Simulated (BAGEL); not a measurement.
**CH3FMgS (SMILES C[S][Mg][F]): HF/STO-3G (density fitting with qzvpp-jkfit)**

What is the vertical singlet–triplet gap of CH3FMgS at HF/STO-3G (density fitting with qzvpp-jkfit)? 

The results are computed with BAGEL 1.2.2.

1 further run of the same task is left out (set aside as unsound or not needed). Runs told in other sessions of the task aren't counted.

### 1 The system as given

CH3FMgS: 7 atoms, total charge 0, spin state singlet. As SMILES, `C[S][Mg][F]`. The shape is that of a PBE0-D4/def2-TZVP optimisation.

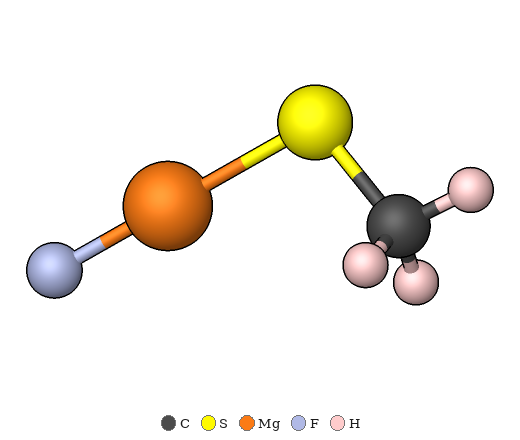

Viewed from a chosen angle; carbon dark grey, sulfur yellow, magnesium orange, fluorine light blue, hydrogen pink.

### 2 The energy at HF/STO-3G (density fitting with qzvpp-jkfit)

input.json reads:

```json
{ "bagel" : [

{
  "title" : "molecule",
  "basis" : "sto-3g",
  "df_basis" : "qzvpp-jkfit",
  "angstrom" : true,
  "geometry" : [
    { "atom" : "C", "xyz" : [   -0.518400,    1.063300,   -0.200600 ] },
    { "atom" : "S", "xyz" : [    0.436900,    0.356000,    1.188100 ] },
    { "atom" : "Mg", "xyz" : [    0.928500,   -1.751200,    0.484100 ] },
    { "atom" : "F", "xyz" : [    1.306600,   -3.373200,   -0.058600 ] },
    { "atom" : "H", "xyz" : [   -1.441800,    0.514000,   -0.382000 ] },
    { "atom" : "H", "xyz" : [   -0.780000,    2.081500,    0.086600 ] },
    { "atom" : "H", "xyz" : [    0.068300,    1.109600,   -1.117500 ] }
  ]
},
{ "title" : "hf" },
{ "title" : "print", "file" : "orbitals.molden", "orbitals" : true }

]}
```

Command:

```bash
BAGEL_NUM_THREADS=1 BAGEL input.json > input.out
```

What it wrote:

```text
* using 1 threads per process

  ===============================================================
  ===============================================================

  *** Geometry ***

  { "atom" : "C", "xyz" : [     -0.979634,      2.009346,     -0.379079 ] },
  { "atom" : "S", "xyz" : [      0.825621,      0.672743,      2.245184 ] },
  { "atom" : "Mg", "xyz" : [      1.754611,     -3.309288,      0.914816 ] },
  { "atom" : "F", "xyz" : [      2.469116,     -6.374424,     -0.110738 ] },
  { "atom" : "H", "xyz" : [     -2.724607,      0.971319,     -0.721875 ] },
  { "atom" : "H", "xyz" : [     -1.473986,      3.933465,      0.163650 ] },
  { "atom" : "H", "xyz" : [      0.129068,      2.096840,     -2.111769 ] },

  Number of auxiliary basis functions:      446

  Since a DF basis is specified, we compute 2- and 3-index integrals:
    o Being stored without compression. Storage requirement is 0.003 GB

  Number of basis functions:       31
  Number of electrons      :       46

    * METHOD: MOLECULE                             0.09

  *** RHF ***

  === Nuclear Repulsion ===
   169.8729914696

      * DIIS with orbital gradients will be used.

  === RHF iteration (sto-3g) ===
      0       -727.43724008          0.01642577           0.01
      1       -727.53885806          0.00412476           0.01
      2       -727.54442566          0.00100001           0.01
      3       -727.54503455          0.00019981           0.01
      4       -727.54506192          0.00004450           0.01
      5       -727.54506317          0.00001122           0.01
      6       -727.54506326          0.00000255           0.01
      7       -727.54506326          0.00000065           0.01
      8       -727.54506326          0.00000016           0.01
      9       -727.54506326          0.00000004           0.01
     10       -727.54506326          0.00000001           0.01
     11       -727.54506326          0.00000000           0.01
    * SCF iteration converged.

    * Permanent dipole moment:
           (   -0.065706,     0.372258,     0.167738) a.u.

    * METHOD: HF                                   0.20

    * METHOD: PRINT                                0.00

  ===============================================================
```

Run time: 0.44 s. Hardware: 1 thread of Intel Xeon 6975P-C (Granite Rapids), shared host.

### 3 The triplet at the same level

hf.json reads:

```json
{ "bagel": [

{
  "title": "molecule",
  "basis": "sto-3g",
  "df_basis": "qzvpp-jkfit",
  "angstrom": true,
  "geometry": [
    { "atom": "C", "xyz": [      -0.518400,       1.063300,      -0.200600 ] },
    { "atom": "S", "xyz": [       0.436900,       0.356000,       1.188100 ] },
    { "atom": "Mg", "xyz": [       0.928500,      -1.751200,       0.484100 ] },
    { "atom": "F", "xyz": [       1.306600,      -3.373200,      -0.058600 ] },
    { "atom": "H", "xyz": [      -1.441800,       0.514000,      -0.382000 ] },
    { "atom": "H", "xyz": [      -0.780000,       2.081500,       0.086600 ] },
    { "atom": "H", "xyz": [       0.068300,       1.109600,      -1.117500 ] }
  ]
},

{ "title": "uhf", "nopen": 2 },

{ "title": "print", "file": "orbitals.molden", "orbitals": true }

]}
```

Command:

```bash
BAGEL_NUM_THREADS=1 BAGEL hf.json > hf.out
```

What it wrote:

```text
* using 1 threads per process

  ===============================================================
  ===============================================================

  *** Geometry ***

  { "atom" : "C", "xyz" : [     -0.979634,      2.009346,     -0.379079 ] },
  { "atom" : "S", "xyz" : [      0.825621,      0.672743,      2.245184 ] },
  { "atom" : "Mg", "xyz" : [      1.754611,     -3.309288,      0.914816 ] },
  { "atom" : "F", "xyz" : [      2.469116,     -6.374424,     -0.110738 ] },
  { "atom" : "H", "xyz" : [     -2.724607,      0.971319,     -0.721875 ] },
  { "atom" : "H", "xyz" : [     -1.473986,      3.933465,      0.163650 ] },
  { "atom" : "H", "xyz" : [      0.129068,      2.096840,     -2.111769 ] },

  Number of auxiliary basis functions:      446

  Since a DF basis is specified, we compute 2- and 3-index integrals:
    o Being stored without compression. Storage requirement is 0.003 GB

  Number of basis functions:       31
  Number of electrons      :       46

    * METHOD: MOLECULE                             0.09

  *** Open-shell HF ***

  === Nuclear Repulsion ===
   169.8729914696

      * DIIS with orbital gradients will be used.

  === UHF iteration (sto-3g) ===
      0       -727.18958355          0.02774943           0.03
      1       -727.30606729          0.00707156           0.02
      2       -727.31425295          0.00225381           0.02
      3       -727.31546237          0.00088966           0.02
      4       -727.31582986          0.00023156           0.02
      5       -727.31587309          0.00011254           0.03
      6       -727.31589214          0.00004169           0.02
      7       -727.31589611          0.00002088           0.03
      8       -727.31589740          0.00000939           0.02
      9       -727.31589762          0.00000423           0.02
     10       -727.31589766          0.00000131           0.02
     11       -727.31589767          0.00000038           0.02
     12       -727.31589767          0.00000022           0.02
     13       -727.31589768          0.00000015           0.02
     14       -727.31589768          0.00000007           0.02
     15       -727.31589768          0.00000003           0.02
     16       -727.31589768          0.00000002           0.02
     17       -727.31589768          0.00000001           0.02
     18       -727.31589768          0.00000001           0.02
     19       -727.31589768          0.00000001           0.02
    * SCF iteration converged.

    * S^2 (UHF) is 2.0109

    * Permanent dipole moment:
           (    0.709828,    -2.231362,    -0.356495) a.u.

    * METHOD: UHF                                  0.53

    * METHOD: PRINT                                0.00

  ===============================================================
```

Wall time 0.76 s (1 thread of Intel Xeon 6975P-C (Granite Rapids), shared host).

### 4 What came out

Level: HF/STO-3G (density fitting with qzvpp-jkfit).

```
                                        quantity          value
                           singlet: total energy  -727.54506 Eh
                          singlet: dipole moment         1.05 D
                            singlet: HOMO energy       -5.27 eV
                            singlet: LUMO energy        9.77 eV
                          singlet: HOMO–LUMO gap       15.03 eV
                           triplet: total energy  -727.31590 Eh
                          triplet: dipole moment         6.02 D
                                   triplet: ⟨S²⟩          2.011
vertical energy of the triplet above the singlet       6.236 eV
```

What this shows: At this shape the triplet lies 6.24 eV (602 kJ/mol) above the singlet. In a minimal basis such a difference can be off by several eV, whatever the method.
